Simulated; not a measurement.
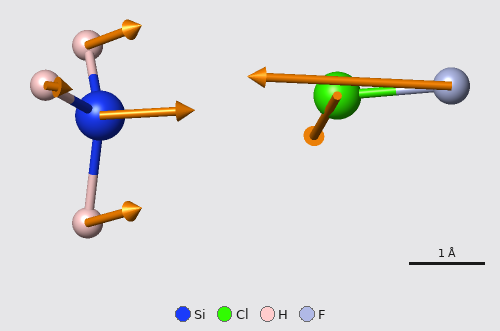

A relaxation of SiH3ClF (multiplicity 2). The starting structure is drawn; orange arrows show the displacements, at their true length. The two geometries are superimposed by the best rigid fit.

A ball-and-stick model, seen at a tilt.

The run was meant to prepare an end point of a later path (reaction) calculation, from a guessed geometry; whether the relaxed structure still is that end point isn't judged here.

Computed with UKS LDA/def2-SVP. Set-up: collinear spin; force threshold 0.03 eV/Å; at most 50 steps.

Q: Atoms of which element are displaced furthest, and by how much?

A: Fluorine: up to 2.79 Å, against 2.02 Å for chlorine.

Q: What did the optimiser do to the structure, and how much energy did it gain?

A: Over 32 accepted moves (33 points after the start) the energy falls by 99.6 kcal/mol. The largest force component goes from 3.2 to 0.014 eV/Å. The line search rejected the trial step at point 24 of the run, counted from 0. The forces were under the threshold at step 19 (counted from 0), but the run went on from there. The atom that moves furthest after the best rigid fit is the F atom (2.79 Å). By element the largest moves are F 2.79 Å, Cl 2.02 Å, Si 1.30 Å, H 1.06 Å. Among the contacts that change: F–Si 4.908 → 1.615 Å, Cl–F 1.592 → 2.939 Å, Cl–Si 3.316 → 2.064 Å, H–Si 1.503 → 1.872 Å. New bonds form, among them: Cl–Si (3.32 → 2.06 Å), F–Si (4.91 → 1.62 Å). Bonds break, among them: Cl–F (1.59 → 2.94 Å). Among the angles between lasting bonds that change: H–Si–H 114.1° → 118.9°. Cost: 52 s on 1 thread of AMD EPYC 7R43 64-Core Processor (Zen 3) (shared host), peak memory 0.15 GiB.

Limits of the set-up: the start holds two separate molecules, 3.3 Å apart at their closest, whose relative position is a soft coordinate and is computed without a dispersion correction.
